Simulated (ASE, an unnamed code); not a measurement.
# Rock-salt NbC, an end member of the NbC–TaC series (64 atoms): a short ab initio trajectory, part 2 of 2

Aim: follow rock-salt NbC, an end member of the NbC–TaC series (64 atoms) for a short time with forces from DFT, then look at structure and electrons in the last frame.

unnamed code; Kohn-Sham DFT, PBE, PAW (set soft_2), plane waves.

So far. Step 2 (Dynamics at 300 K): Over the second half of 53 fs the temperature averages 331 K with swings of 19 K r.m.s. The conserved energy stays within 0.025 meV/atom, peak to peak. From first frame to last Nb has the largest mean square displacement, 0.018 Å² at the end; the farthest move is 0.26 Å. The run spans 0.05 ps, too short for its means to be equilibrium values.

## 3. Local order late in the run

The g(r) is a mean over the second half; what follows it is taken at the last frame.

Density 7.80 g/cm³, 11.16 Å³ an atom.

Mean of 15 frames. Pair distribution functions g(r), in bins of 0.2 Å:

```csv
r (Å),total,C-C,C-Nb,Nb-Nb
2.00,0.09,0.00,0.18,0.00
2.20,4.32,0.00,8.65,0.00
2.40,0.93,0.00,1.86,0.00
2.60,0.00,0.00,0.00,0.00
2.80,0.00,0.00,0.00,0.00
3.00,1.10,2.29,0.00,2.09
3.20,4.12,8.12,0.00,8.41
3.40,0.11,0.27,0.00,0.18
3.60,0.02,0.00,0.04,0.00
3.80,1.55,0.00,3.10,0.00
4.00,0.80,0.00,1.60,0.00
4.20,0.01,0.01,0.00,0.04
4.40,0.85,1.76,0.00,1.65
4.60,0.47,0.90,0.00,0.98
4.80,0.39,0.00,0.77,0.00
5.00,3.54,0.00,7.08,0.00
5.20,0.37,0.03,0.69,0.06
5.40,2.22,4.46,0.00,4.42
5.60,1.30,2.62,0.00,2.60
5.80,0.01,0.00,0.00,0.04
6.00,0.00,0.01,0.00,0.00
6.20,0.48,1.01,0.00,0.93
6.40,0.84,1.61,0.01,1.73
6.60,1.42,0.04,2.82,0.01
6.80,1.56,0.04,3.08,0.05
7.00,1.41,2.86,0.02,2.74
7.20,0.84,1.37,0.26,1.47
7.40,1.59,0.00,3.19,0.00
```

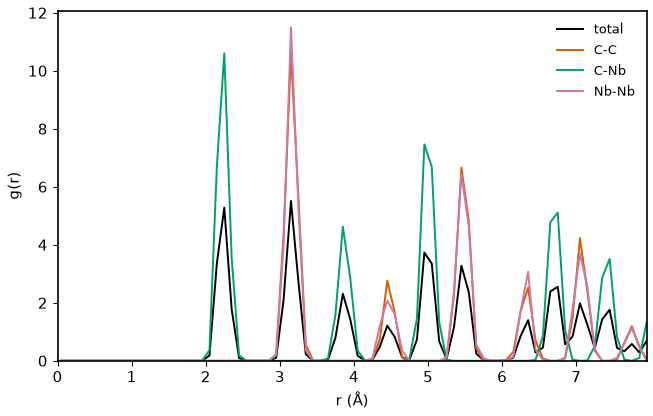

Pair distribution functions.

Bonds by pair of elements; cutoffs follow the first minimum of g(r), held within bounds set by covalent radii, and pairs that aren't listed don't count as bonded:

```csv
pair A-B,cutoff (Å),bonds,mean length (Å),spread (Å),shortest (Å),B about A,A about B
C-Nb,2.81,192,2.24,0.073,2.04,6,6
```

How many atoms have how many bonded neighbours:

| element | mean | 6 |
| --- | --- | --- |
| C | 6 | 32 |
| Nb | 6 | 32 |

Bond angles, per cent of each kind in bins of 5°:

| angle (°) | C-Nb-C | Nb-C-Nb |
| --- | --- | --- |
| 80–85 | 2.3 | 2.3 |
| 85–90 | 40.0 | 39.4 |
| 90–95 | 34.2 | 36.0 |
| 95–100 | 3.5 | 2.3 |
| 100–105 | 0.0 | 0.0 |
| 105–110 | 0.0 | 0.0 |
| 110–115 | 0.0 | 0.0 |
| 115–120 | 0.0 | 0.0 |
| 120–125 | 0.0 | 0.0 |
| 125–130 | 0.0 | 0.0 |
| 130–135 | 0.0 | 0.0 |
| 135–140 | 0.0 | 0.0 |
| 140–145 | 0.0 | 0.0 |
| 145–150 | 0.0 | 0.0 |
| 150–155 | 0.0 | 0.0 |
| 155–160 | 0.0 | 0.0 |
| 160–165 | 0.0 | 0.0 |
| 165–170 | 0.2 | 0.0 |
| 170–175 | 8.1 | 6.2 |
| 175–180 | 11.7 | 13.8 |

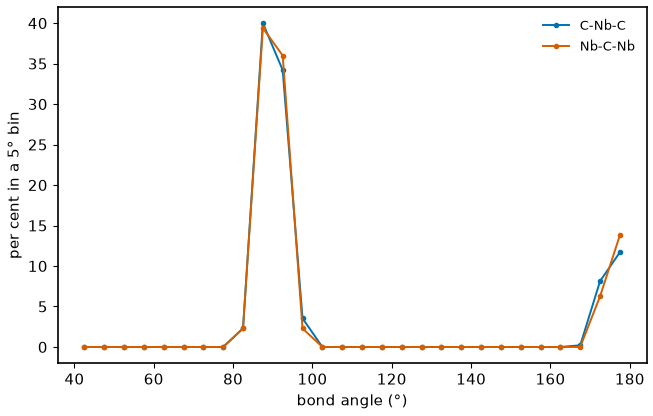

Distributions of the most common bond angles.

Bond angles (no mean is given where the spread exceeds 20°):

```csv
angle,count,mean (°),spread (°)
C-Nb-C,480,-,-
Nb-C-Nb,480,-,-
```

For some of the pairs, g(r) has its first main peak near 3.16 Å (C-C), 2.23 Å (C-Nb) and 3.16 Å (Nb-Nb). Counting bonds as in the table, all C atoms have 6 and all Nb atoms have 6 bonded neighbours.

## 4. Single point at the last frame

The last frame is solved again with fuller output, to read the electronic structure of a thermally displaced geometry.

File input.yaml:

```yaml
crystal:
  lattice:
    - [8.94, 0.0, 0.0]
    - [0.0, 8.94, 0.0]
    - [0.0, 0.0, 8.94]
  atoms:
    - { symbol: Nb, position: [0.012, 0.01008, 0.01158] }
    - { symbol: C, position: [0.25253, 0.99653, 0.01341] }
    - { symbol: Nb, position: [0.99809, 0.24696, 0.24821] }
    - { symbol: C, position: [0.25403, 0.25537, 0.24099] }
    [... 54 atom lines left out ...]
    - { symbol: Nb, position: [0.49894, 0.74776, 0.73991] }
    - { symbol: C, position: [0.74365, 0.75261, 0.7594] }
    - { symbol: Nb, position: [0.73959, 0.49939, 0.74869] }
    - { symbol: C, position: [0.49406, 0.5077, 0.759] }
    - { symbol: Nb, position: [0.75911, 0.74356, 0.49988] }
    - { symbol: C, position: [0.50185, 0.74535, 0.49916] }
kpoints:
  mp_grid: { grid: [2, 2, 2] }
hamiltonian:
  xc: pbe
scf:
  occupations: { method: fermi_dirac, width: 0.025 }
output:
  forces: true
  stress: true
  populations: true
  dos:
    method: { smearing: { sigma: 0.1 } }
    de: 0.1
    projected: { site_lists: { C: [C], Nb: [Nb] } }
  eigenvalues: true
  write_density: true
  write_potential: true
  volumetric_format: npy
  elf: true
```

The run is started by

```bash
dft run input.yaml --threads 8 --pin off --max-ram 15872MiB --backend cpu --events-out ev --progress --plain --runs-dir out
```

Numbers of over 12 decimals in the logs are rounded to 6 here.

The log of the run:

```text
[...]
Crystal: 64 atoms, lattice volume = 714.517 Å³
Basis set: ecut = 420 eV, 13949 PW (Γ), exchange–correlation on 120×120×120 points (8 copies of the dense FFT grid, shifted against one another)
Bands: 336, of which v1, the nominal top of the filled ones, is band 272 counted from 1 (271 counted from 0)
Symmetry: 1 space group operations
[...]
k-points: 8
[...]
SCF iter   1: F=—  HF=-153734.006762 eV  |F-HF|=—  |Δ(HF+E_count)|=         —  Δρ=7.21e-3  dr2=5.11e-1  ethr=1.77e-3  ⟨swp⟩=5.1  Hψ=9628  notcnv=0  defer=227
[...]
SCF iter   7: F=-153733.897039 eV  HF=-153733.897039 eV  |F-HF|=2.09e-8  |Δ(HF+E_count)|=   5.61e-8  Δρ=1.95e-6  dr2=3.61e-8  ethr=1.84e-11  ⟨swp⟩=13.8  Hψ=18378  notcnv=0
SCF 1 converged in 7 iterations: F = -153733.897039 eV  dr2 = 3.61e-8
[...]
SCF converged after 7 iterations
Free energy (F): -153733.897039 eV
[...]
Internal energy: -153733.846107 eV  (E = F + TS)
E sigma→0 (E₀):  -153733.871573 eV
Entropy (-TS):   -0.050932 eV (-0.796 meV/atom)
Fermi energy:    18.542519 eV
[...]
--- Forces (eV/Å), atoms counted from 1 ---
  atom   1  Nb    -1.34269229    -0.83718656    -1.00030285
  atom   2  C      0.29217070     0.61615396    -2.10127129
  atom   3  Nb    -0.00873730    -0.22141818    -0.01498665
  atom   4  C     -0.16595692    -0.54204206     1.03073032
  atom   5  Nb    -0.81556670     0.10848643     1.43466696
  atom   6  C      0.07606795    -0.14773173    -0.23707739
  atom   7  Nb     0.07571084    -0.97780405    -0.06034993
  atom   8  C      0.39500399    -0.50005520     1.84368673
  atom   9  Nb    -0.45091750     0.40678368     0.22835379
  atom  10  C      0.21672067    -0.21318876     0.46161121
  atom  11  Nb     0.56026980     0.83128691     0.04312168
  atom  12  C     -0.84580909    -0.13068441     0.09155807
  atom  13  Nb     0.26398020    -0.23274467     0.16700898
  atom  14  C      0.10693394    -1.14829495     0.15797407
[...]
atom  63  Nb    -0.68184616    -0.41381950    -0.05630246
  atom  64  C     -0.16095769     0.52095413    -0.15976172
  max |Σ_I F_I| component: 1.61e-5 eV/Å
--- Stress (GPa, compression-positive) ---
        5.331867      -0.198294       0.154657
       -0.198294       6.142110      -0.134900
        0.154657      -0.134900       5.739129
  P = ⅓ Tr σ = 5.7377 GPa (57.377 kbar)
--- Band table (eV; the first three rows and the last of 8) ---
[...]
--- Löwdin populations: 64 sites ---
  site symbol       q [e]
     0     Nb     12.3303
     1      C      4.6211
     2     Nb     12.3315
[...]
63      C      4.6625
  spilling = 0.002790 (of n_electrons = 544.000000)
```

It took 41 s on 8 threads of Arm Neoverse V2, shared host; peak memory 7.8 GiB.

Numbers from this run:

```
free energy                             : -153733.8970 eV
free energy per atom                    : -2402.0921 eV/atom
SCF cycles                              : 7
pressure                                : 5.738 GPa
r.m.s. force component                  : 0.6919 eV/Å
longest force                           : 2.209 eV/Å
Fermi energy                            : 18.54 eV
levels partly filled by over 2 per cent : 20
spilling of the projection              : 0.00279
```

Length of the force by element:

| element | coordination | atoms | mean length of the force (eV/Å) | spread | least | most |
| --- | --- | --- | --- | --- | --- | --- |
| C | all | 32 | 1.20 | 0.447 | 0.289 | 2.21 |
| Nb | all | 32 | 0.959 | 0.557 | 0.188 | 2.17 |

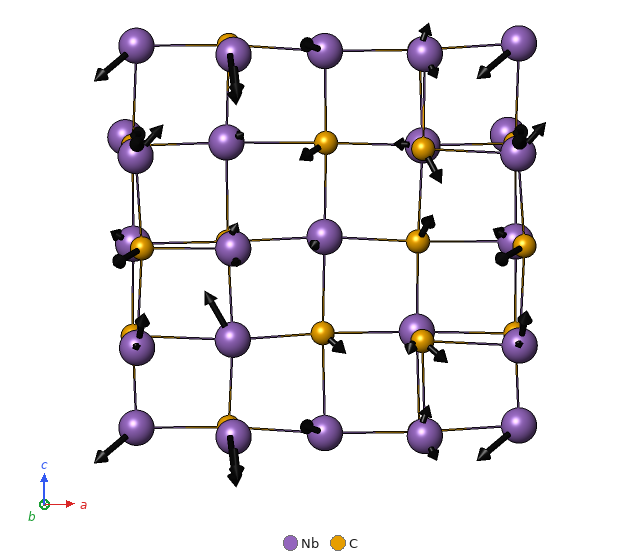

Forces as arrows; the longest in the cell is 2.21 eV/Å. Drawn is a slice 4 Å thick, seen along the normal of the ac plane.

Löwdin charges by element (they lack the spilled electrons, 0.024 e an atom on average):

```csv
element,coordination,atoms,mean charge (e),spread,least,most
C,all,32,-0.647,0.0165,-0.678,-0.613
Nb,all,32,0.695,0.0169,0.668,0.726
```

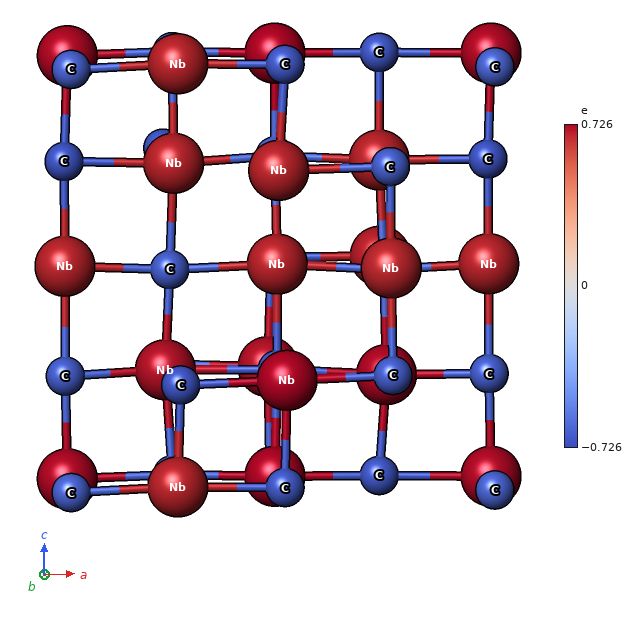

Atoms coloured by Löwdin charge. Drawn is a slice 4 Å thick, seen along the normal of the ac plane.

States in the cell by windows of 1 eV, zero at the Fermi level; the larger projections on atomic orbitals stand beside the total:

| from (eV) | to (eV) | total | Nb d | C p | Nb s | C s |
| --- | --- | --- | --- | --- | --- | --- |
| -14 | -13 | 0.2 | 0.0 | 0.0 | 0.2 | 0.1 |
| -13 | -12 | 4.6 | 0.1 | 0.1 | 2.5 | 1.8 |
| -12 | -11 | 27.2 | 8.1 | 0.3 | 4.1 | 13.9 |
| -11 | -10 | 30.7 | 7.8 | 0.4 | 2.2 | 19.1 |
| -10 | -9 | 1.3 | 0.0 | 0.0 | 0.0 | 1.1 |
| -9 | -8 | 0.0 | 0.0 | 0.0 | 0.0 | 0.0 |
| -8 | -7 | 1.0 | 0.4 | 0.4 | 0.2 | 0.0 |
| -7 | -6 | 14.7 | 6.3 | 6.3 | 1.6 | 0.3 |
| -6 | -5 | 29.5 | 12.1 | 13.9 | 2.3 | 0.6 |
| -5 | -4 | 71.9 | 34.1 | 33.7 | 1.0 | 1.1 |
| -4 | -3 | 58.4 | 28.7 | 27.4 | 0.3 | 0.7 |
| -3 | -2 | 9.8 | 5.3 | 4.2 | 0.1 | 0.1 |
| -2 | -1 | 11.4 | 5.2 | 5.8 | 0.0 | 0.0 |
| -1 | 0 | 27.9 | 17.0 | 9.7 | 0.2 | 0.4 |
| 0 | 1 | 18.4 | 15.2 | 2.5 | 0.1 | 0.3 |
| 1 | 2 | 44.8 | 34.0 | 8.7 | 0.5 | 0.8 |

The stored curve holds about 289 of the 544 electrons; the rest, give or take the few that broadening carries across the Fermi level, lie in deeper levels below its range.

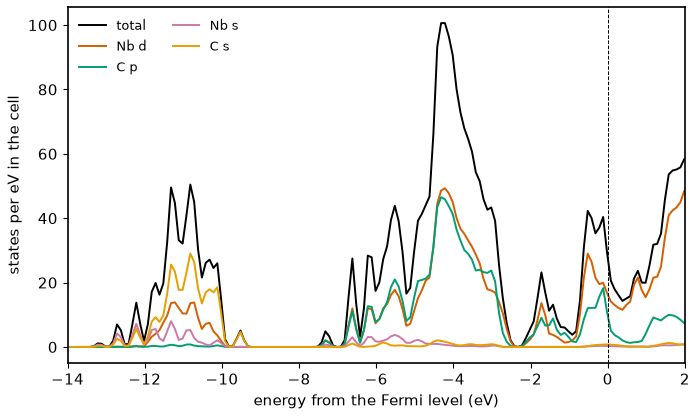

Total and projected density of states, with the broadening of the input.

The levels nearest the highest filled one (over half full), pooled over k-points and spins:

```
level less the highest filled one (eV)  occupation
                                -0.044        1.83
                               -0.0256        1.68
                               -0.0199        1.62
                                -0.018        1.59
                               -0.0078        1.45
                                     0        1.31
                                 0.022       0.883
                                0.0299       0.732
                                0.0373       0.601
                                0.0519       0.386
                                0.0699       0.209
                                0.0738       0.181
```

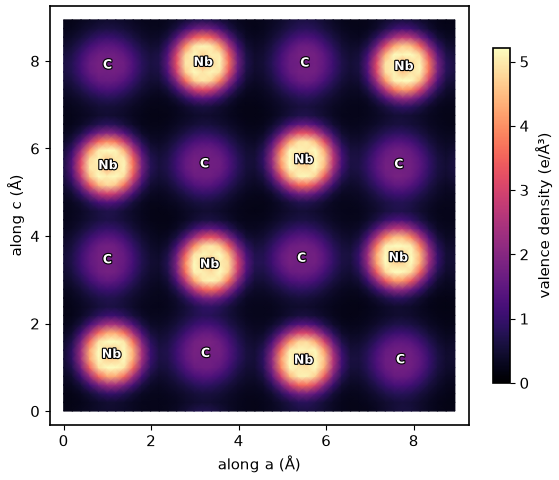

Valence density in the ac plane at fractional y = 0.000, with atoms of Nb and C within 0.2 Å of it. It is the smooth field of the valence electrons, not physical close to the nuclei. The map starts off the cell's origin, so that atoms lie inside it.

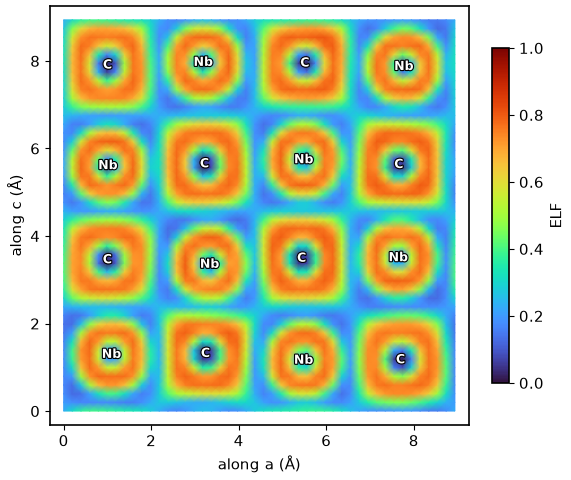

ELF in the ac plane at fractional y = 0.000, with atoms of Nb and C within 0.2 Å of it. It is the smooth field of the valence electrons, not physical close to the nuclei. The map starts off the cell's origin, so that atoms lie inside it.

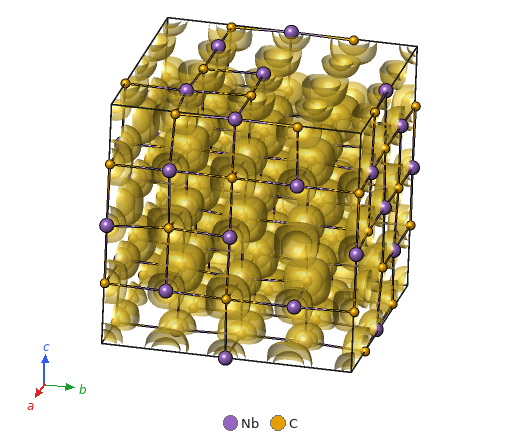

Surface of ELF = 0.72.

Mean Löwdin charges: C -0.65, Nb +0.69 e. Within 0.4 eV of the Fermi level the largest share is Nb d (62 % of the projected weight).

Local excerpt of 13 atoms (numbers count through the whole input) about C2, which bears the longest force; x, y, z are measured from there.

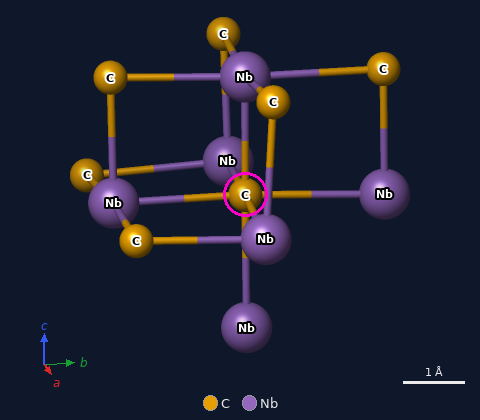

The atoms of the table, within 3.2 Å (arrows a, b, c point along x, y, z); some may hide others; the central atom is ringed.

| atom | x | y | z | distance (Å) | bonds | Löwdin charge (e) | Fx | Fy | Fz (eV/Å) |
| --- | --- | --- | --- | --- | --- | --- | --- | --- | --- |
| C2 | 0.00 | 0.00 | 0.00 | 0.00 | 6 | -0.62 | 0.29 | 0.62 | -2.10 |
| Nb5 | 0.09 | -0.02 | 2.04 | 2.04 | 6 | 0.69 | -0.82 | 0.11 | 1.43 |
| Nb1 | -2.15 | 0.12 | -0.02 | 2.15 | 6 | 0.67 | -1.34 | -0.84 | -1.00 |
| Nb23 | -0.04 | -2.20 | -0.04 | 2.20 | 6 | 0.70 | 0.06 | -0.82 | -1.14 |
| Nb33 | 2.24 | -0.08 | -0.15 | 2.25 | 6 | 0.69 | -0.59 | 1.37 | 0.12 |
| Nb13 | -0.05 | 0.03 | -2.28 | 2.28 | 6 | 0.67 | 0.26 | -0.23 | 0.17 |
| Nb7 | -0.04 | 2.34 | -0.12 | 2.35 | 6 | 0.68 | 0.08 | -0.98 | -0.06 |
| C20 | -0.09 | -2.24 | 2.10 | 3.07 | 6 | -0.62 | 0.55 | 0.93 | 0.74 |
| C4 | 0.01 | 2.31 | 2.03 | 3.08 | 6 | -0.67 | -0.17 | -0.54 | 1.03 |
| C38 | 2.20 | 0.06 | 2.18 | 3.09 | 6 | -0.65 | 0.63 | -0.39 | -0.55 |
| C6 | -2.24 | 0.06 | 2.14 | 3.10 | 6 | -0.63 | 0.08 | -0.15 | -0.24 |
| C56 | 2.20 | -2.24 | -0.08 | 3.14 | 6 | -0.64 | 0.10 | 0.19 | -0.90 |
| C24 | -2.24 | -2.23 | -0.16 | 3.16 | 6 | -0.66 | -0.59 | 0.65 | 0.43 |

The column of bonds counts only the pairs C-Nb within 2.81 Å; other neighbours, such as metal atoms beside each other in a compound, aren't counted, and periodic images can show an atom twice.

## 5. Changed: accuracy = "medium"

Changed here: accuracy = "medium".

input.yaml, the sections that differ from step 4:

```yaml
output:
  forces: true
  stress: true
  populations: true
  dos:
    method: { smearing: { sigma: 0.08 } }
    de: 0.1
    projected: { site_lists: { C: [C], Nb: [Nb] } }
  eigenvalues: true
accuracy: medium
# crystal, kpoints, hamiltonian, scf: as in step 4
```

The log of the run:

```text
[...]
Crystal: 64 atoms, lattice volume = 714.517 Å³
Basis set: ecut = 420 eV, 13949 PW (Γ), exchange–correlation on 120×120×120 points (8 copies of the dense FFT grid, shifted against one another)
Bands: 336, of which v1, the nominal top of the filled ones, is band 272 counted from 1 (271 counted from 0)
Symmetry: 1 space group operations
[...]
k-points: 8
[...]
SCF iter   1: F=—  HF=-153734.006762 eV  |F-HF|=—  |Δ(HF+E_count)|=         —  Δρ=7.21e-3  dr2=5.11e-1  ethr=1.77e-3  ⟨swp⟩=5.1  Hψ=9628  notcnv=0  defer=227
[...]
SCF iter   7: F=-153733.897039 eV  HF=-153733.897039 eV  |F-HF|=2.09e-8  |Δ(HF+E_count)|=   5.61e-8  Δρ=1.95e-6  dr2=3.62e-8  ethr=1.84e-11  ⟨swp⟩=9.8  Hψ=10707  notcnv=0
SCF 1 converged in 7 iterations: F = -153733.897039 eV  dr2 = 3.62e-8
[...]
SCF converged after 7 iterations
Free energy (F): -153733.897039 eV
[...]
Internal energy: -153733.846107 eV  (E = F + TS)
E sigma→0 (E₀):  -153733.871573 eV
Entropy (-TS):   -0.050932 eV (-0.796 meV/atom)
Fermi energy:    18.542519 eV
[...]
--- Forces (eV/Å), atoms counted from 1 ---
  atom   1  Nb    -1.34269271    -0.83718539    -1.00030380
  atom   2  C      0.29217111     0.61615411    -2.10127114
  atom   3  Nb    -0.00873780    -0.22141944    -0.01498762
  atom   4  C     -0.16595679    -0.54204228     1.03073025
  atom   5  Nb    -0.81556809     0.10848486     1.43466495
  atom   6  C      0.07606768    -0.14773152    -0.23707743
  atom   7  Nb     0.07570976    -0.97780530    -0.06035208
  atom   8  C      0.39500388    -0.50005509     1.84368669
  atom   9  Nb    -0.45091815     0.40678399     0.22835381
  atom  10  C      0.21672098    -0.21318870     0.46161136
  atom  11  Nb     0.56026959     0.83128540     0.04312288
  atom  12  C     -0.84580936    -0.13068478     0.09155780
  atom  13  Nb     0.26398038    -0.23274381     0.16701181
  atom  14  C      0.10693428    -1.14829535     0.15797395
[...]
atom  63  Nb    -0.68184551    -0.41382075    -0.05630067
  atom  64  C     -0.16095775     0.52095402    -0.15976212
  max |Σ_I F_I| component: 1.66e-5 eV/Å
--- Stress (GPa, compression-positive) ---
        5.331867      -0.198294       0.154658
       -0.198295       6.142110      -0.134900
        0.154658      -0.134900       5.739128
  P = ⅓ Tr σ = 5.7377 GPa (57.377 kbar)
--- Band table (eV; the first three rows and the last of 8) ---
[...]
--- Löwdin populations: 64 sites ---
  site symbol       q [e]
     0     Nb     12.3303
     1      C      4.6211
     2     Nb     12.3315
[...]
63      C      4.6625
  spilling = 0.002790 (of n_electrons = 544.000000)
```

The job ended after 38 s (8 threads; peak memory 7.8 GiB; 4.9 min of CPU time).

Geometry and reference: those of the single point at the last frame.

Forces differ from those of the single point at the last frame by 0.001 meV/Å r.m.s., 1.0e-4 % of their size. The change had no effect here: energy, forces and cycles are those of the reference.

## 6. Summary of results

| Property | Result |
| --- | --- |
| mean temperature, second half | 331.5 K |
| temperature swing, second half | 18.82 K |
| slope of the conserved energy against time, by least squares | -0.1521 meV/atom/ps |
| free energy per atom | -2402.0921 eV/atom |
| density | 7.803 g/cm³ |
| pressure | 5.738 GPa |
| r.m.s. force component | 0.6919 eV/Å |
| wall time of the 3 DFT runs | 2.8 min |

In words: Over the second half of 53 fs the temperature averages 331 K with swings of 19 K r.m.s. The conserved energy stays within 0.025 meV/atom, peak to peak. The run spans 0.05 ps, too short for its means to be equilibrium values. Counting bonds as in the table, all C atoms have 6 and all Nb atoms have 6 bonded neighbours. 20 levels are partly filled, by over 2 % (on the run's k-points): no clear gap opens at this level.

**Limits.** The dynamics ran on a 1×1×1 mesh and the single point on 2×2×2, so their forces and energies differ by that too. The pressure of 5.7 GPa is that of one thermal frame at a volume set beforehand, without the kinetic term.

[Logs are printed without paths, hosts, clocks, repeated set-up lines and the standing remarks that a program may print on its own settings, such as how far it seeks lower states.]

[Hosts, paths, dates, database ids (printed as entryN), source tags and the programs' standing remarks are cut or masked in the printed files.]
